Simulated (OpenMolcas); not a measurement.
# VF5 (SMILES [F][V]([F])([F])([F])[F]) at BHLYP/ANO-S-VDZP

What is the vertical ionisation energy of VF5 at BHLYP/ANO-S-VDZP? 

Program for the calculation: OpenMolcas 26.06.

### Step 1. The structure to begin with

VF5: 6 atoms, total charge 0, spin state singlet. As SMILES, `[F][V]([F])([F])([F])[F]`. Geometry: a GFN2-xTB relaxation, a rough one for these elements and not checked as a minimum.

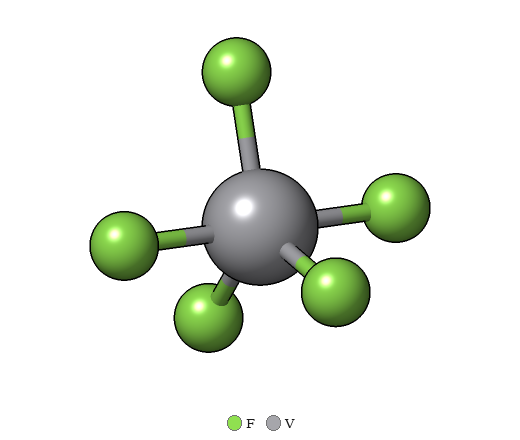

Viewed from a chosen angle; fluorine green, vanadium grey.

### Step 2. Energy and forces at BHLYP/ANO-S-VDZP

job.input

```
* F5V Kohn-Sham DFT

&GATEWAY
 COORD
 6
 angstrom
 F       -0.617950      -1.184960       0.956100
 V       -0.000150      -0.001480      -0.001140
 F        1.493250      -0.698030       0.097800
 F       -1.046130      -0.430790      -1.203840
 F        0.616540       1.180370      -0.960970
 F       -0.445550       1.134880       1.112050
 BASIS=ANO-S-VDZP
 GROUP=NoSym

&SEWARD

&SCF
 KSDFT=HYB_GGA_XC_BHANDHLYP
 PRORBITALS=1 1

&ALASKA
```

Command:

```console
export MOLCAS_MEM=1860
pymolcas job.input > job.log
```

Standard output (excerpt; [...] marks lines left out):

```text
--- Start Module: gateway ---
[...]
--- Stop Module: gateway /rc=_RC_ALL_IS_WELL_ ---
[...]
      Basis functions          104
[...]
--- Start Module: scf ---
[...]
       Convergence after  14 Iterations
[...]
::    Total KS-DFT energy                           -1443.2613035621
[...]
      Total spin, S                                     0.0000000000
[...]
      Total electronic charge=   68.000000
      Total            charge=   -0.000000
[...]
      Dipole Moment (debye):
      Origin of the operator (angstrom)=   -0.0000   -0.0003   -0.0002
                   X=  5.1647E-04               Y= -1.4836E-02               Z= -1.1354E-02           Total=  1.8689E-02
      Quadrupole Moment (debye*angstrom):
[...]
--- Stop Module: scf /rc=_RC_ALL_IS_WELL_ ---
[...]
--- Start Module: alaska ---
[...]
 *              Molecular gradients               *
 **************************************************
  Irreducible representation: a
 ------------------------------------------------------------------------------------------
                              X                       Y                       Z
 ------------------------------------------------------------------------------------------
  F1                2.70518747580510E-02    5.20667536602950E-02   -4.20813739937920E-02
  V2                3.26741899524599E-05   -1.29309780742823E-03   -1.39252632631418E-03
  F3               -3.55954429587300E-02    1.71500302570955E-02   -2.09388918971487E-03
  F4                2.44085870174224E-02    9.06034697465508E-03    2.69423806836073E-02
  F5               -2.70808113740078E-02   -5.20241889494635E-02    4.24306317105909E-02
  F6                1.11831183674500E-02   -2.49598441350471E-02   -2.38052228842704E-02
 ------------------------------------------------------------------------------------------
--- Stop Module: alaska /rc=_RC_ALL_IS_WELL_ ---
[...]
```

Run time: 65 s. Hardware: 1 thread of Arm Neoverse V2, shared host; peak memory 0.59 GiB.

### Step 3. The doublet cation, same level

job.inp

```
&GATEWAY
  Coord
  6
  angstrom
  F       -0.617950      -1.184960       0.956100
  V       -0.000150      -0.001480      -0.001140
  F        1.493250      -0.698030       0.097800
  F       -1.046130      -0.430790      -1.203840
  F        0.616540       1.180370      -0.960970
  F       -0.445550       1.134880       1.112050
  Basis=ANO-S-VDZP
  Group=NoSym

&SEWARD

&SCF
  UHF
  Charge=1
  Spin=2
  KSDFT=HYB_GGA_XC_BHANDHLYP
  PrOrbitals=1 1

&ALASKA
```

Command:

```console
export MOLCAS_MEM=1860
pymolcas job.inp > job.log
```

Standard output (excerpt; [...] marks lines left out):

```text
--- Start Module: gateway ---
[...]
--- Stop Module: gateway /rc=_RC_ALL_IS_WELL_ ---
[...]
      Basis functions          104
[...]
--- Start Module: scf ---
[...]
       Convergence after  62 Iterations
[...]
::    Total KS-DFT energy                           -1442.6852812572
[...]
      Total spin, S                                     0.5361992256
[...]
      Total electronic charge=   67.000000
      Total            charge=    1.000000
[...]
      Dipole Moment (debye):
      Origin of the operator (angstrom)=   -0.0000   -0.0003   -0.0002
                   X= -1.6587E+00               Y= -1.7951E+00               Z=  4.4025E-02           Total=  2.4445E+00
      Center of Charge (angstrom)
[...]
--- Stop Module: scf /rc=_RC_ALL_IS_WELL_ ---
[...]
--- Start Module: alaska ---
[...]
 *              Molecular gradients               *
 **************************************************
  Irreducible representation: a
 ------------------------------------------------------------------------------------------
                              X                       Y                       Z
 ------------------------------------------------------------------------------------------
  F1                7.48151851742307E-02    1.18725644452230E-01   -7.14795807219311E-02
  V2               -1.25277836550208E-01   -1.46237725894256E-01    2.21629178733530E-02
  F3               -4.11871228071803E-03    1.02574058692557E-02   -7.13066545334406E-03
  F4                5.74626300563601E-02    3.78576787819220E-02    3.76540653251958E-02
  F5               -8.06189708385041E-03   -2.40387510384998E-02    2.81034969379661E-02
  F6                5.18063068401986E-03    3.43574782939982E-03   -9.31023396121944E-03
 ------------------------------------------------------------------------------------------
--- Stop Module: alaska /rc=_RC_ALL_IS_WELL_ ---
[...]
```

Run time: 2.1 min. Hardware: 1 thread of Arm Neoverse V2, shared host; peak memory 0.59 GiB.

### Step 4. What came out

At BHLYP/ANO-S-VDZP:

| quantity | value |
| --- | --- |
| singlet VF5: total energy | -1443.26130 Eh |
| singlet VF5: dipole moment | 0.02 D |
| singlet VF5: HOMO energy | -14.79 eV |
| singlet VF5: LUMO energy | -4.60 eV |
| singlet VF5: HOMO–LUMO gap | 10.19 eV |
| singlet VF5: largest force on an atom | 3.722 eV/Å |
| doublet cation: total energy | -1442.68528 Eh |
| doublet cation: HOMO energy (highest over α and β) | -21.13 eV |
| doublet cation: LUMO energy (lowest over α and β) | -16.48 eV |
| doublet cation: ⟨S²⟩ | 0.824 |
| doublet cation: largest force on an atom | 9.967 eV/Å |
| vertical ionisation energy (to the doublet cation) | 15.674 eV |

**Reading.** The vertical ionisation energy comes to 15.67 eV (1512 kJ/mol). The largest force (singlet VF5) is 3.72 eV/Å: the shape isn't a stationary point for this species at this level. −ε(HOMO) before ionisation, 14.79 eV, is 0.88 eV below this ionisation energy. Mulliken charges (singlet VF5) run from -0.36 on F1 to +1.79 on V2.
